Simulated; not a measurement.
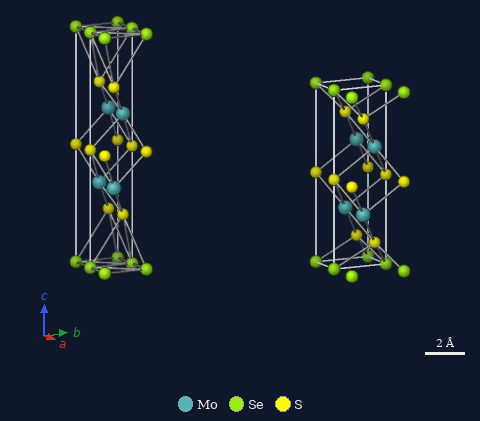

Two geometries of solid Mo$_{2}$SeS$_{3}$ (built on the K2NaCl3-164 type type), drawn at one scale. One is the start of a relaxation, the other its converged end. A ball-and-stick model of the cell of the calculation, repeated 2 × 1 × 1 with one cell outlined, seen slightly off an axis.

The calculation used an electronic-structure code, DFT, PBEsol, plane waves, PAW. Set-up: plane-wave cutoff 420 eV; k-point mesh 6 × 6 × 2; occupations fermi dirac; smearing width 0.03 eV; no spin polarisation; cell and atoms relaxed; force threshold 0.01 eV/Å; at most 120 steps.

Which of the two is the end point?

The left one is the relaxed one. The largest moves relative to the cell, 0.99 Å, are those of S atoms. By element the largest moves are S 0.99 Å, Mo 0.34 Å. Se stays in place. The volume changes by −15.6 %, with a = b 3.798 → 3.042 Å (−19.9 %), c 9.394 → 12.355 Å (+31.5 %). Near-neighbour distances that change, for instance: Mo–Mo 3.798 → 3.042 Å, Se–Se 3.798 → 3.042 Å, S–Se 2.572 → 3.266 Å, Mo–S 2.758 → 2.344 Å. Bond angles that change, for instance: Mo–S–Mo 93.2° → 107.3°, Mo–S–Mo 86.8° → 72.7°, S–Mo–S 86.8° → 72.7°. The space group stays P-3m1 (No. 164). Over 15 accepted moves (17 points after the start) the energy falls by 6.928 eV per cell of the calculation. Largest force component: 2.6 eV/Å at the start, 0.0032 eV/Å at the end. The pressure goes from −17.93 to 0.02 GPa. At 2 points the geometry stayed and the basis and grid were re-selected for the new cell (energy shift of 72.3 meV per cell of the calculation at most each time).

Time and hardware: the PBEsol relaxation behind this (6 atoms in its input) took 23 s of wall time on 2 threads of Intel Xeon Platinum 8488C (Sapphire Rapids), with a peak memory of 0.51 GiB. Launch command: `dft run input.yaml --threads 2 --pin off --max-ram 2211MiB --backend cpu --events-out ev --progress --plain --runs-dir out`. The host was shared with other jobs. The program was a development build.
